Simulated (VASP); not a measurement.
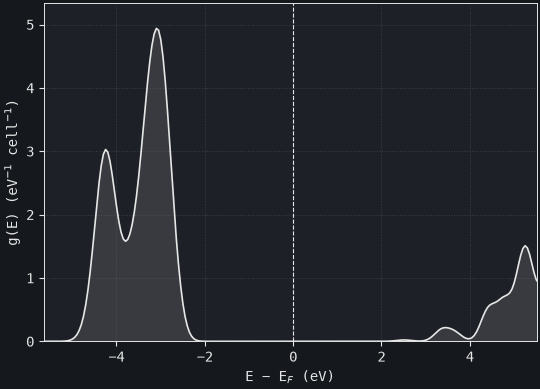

Density of states. Energies are counted from the Fermi level, put mid-gap where there is a gap. The curve is built from the levels of the k mesh with Gaussians 0.4 eV wide, which also blur the band edges.

System: NaCl, space group P1, 2 atoms in the cell, rocksalt type, strained and displaced.

```cif
data_structure
_symmetry_space_group_name_H-M 'P1'
_symmetry_Int_Tables_number 1
_cell_length_a 3.8693
_cell_length_b 3.8757
_cell_length_c 3.9107
_cell_angle_alpha 61.915
_cell_angle_beta 61.478
_cell_angle_gamma 60.571
_cell_volume 42.69
loop_
_atom_site_label
_atom_site_type_symbol
_atom_site_symmetry_multiplicity
_atom_site_Wyckoff_symbol
_atom_site_fract_x
_atom_site_fract_y
_atom_site_fract_z
_atom_site_occupancy
Na1 Na 1 a 0.99630 0.00820 0.99770 1
Cl1 Cl 1 a 0.51510 0.49750 0.50180 1
```

Level of theory: DFT, PBEsol, plane waves, PAW, 6×6×6 k mesh, 520 eV cutoff, Fermi-Dirac smearing of 0.02 eV; code VASP.

Metal or insulator, going by the density of states?

Answer. There is a gap; over the k points computed it is 5.03 eV (direct among those points).

How wide is the upper valence band?

Answer. The upper group of valence states starts about 2.2 eV under the valence-band top (which lies at −2.5 eV on this axis), with a gap beneath it; it holds about 6 electrons a cell.

Where is the tallest peak of the filled states in the window?

Answer. Within the window shown, the tallest peak of the filled states lies 0.6 eV under the valence-band top, at about 4.9 states per eV and cell.

Time and hardware: the PBEsol single point behind this (2 atoms in its input) took 50 s on one MPI rank of Intel Xeon Platinum 8488C. Command: `mpirun -np 1 vasp_std`. The host was shared with other jobs.
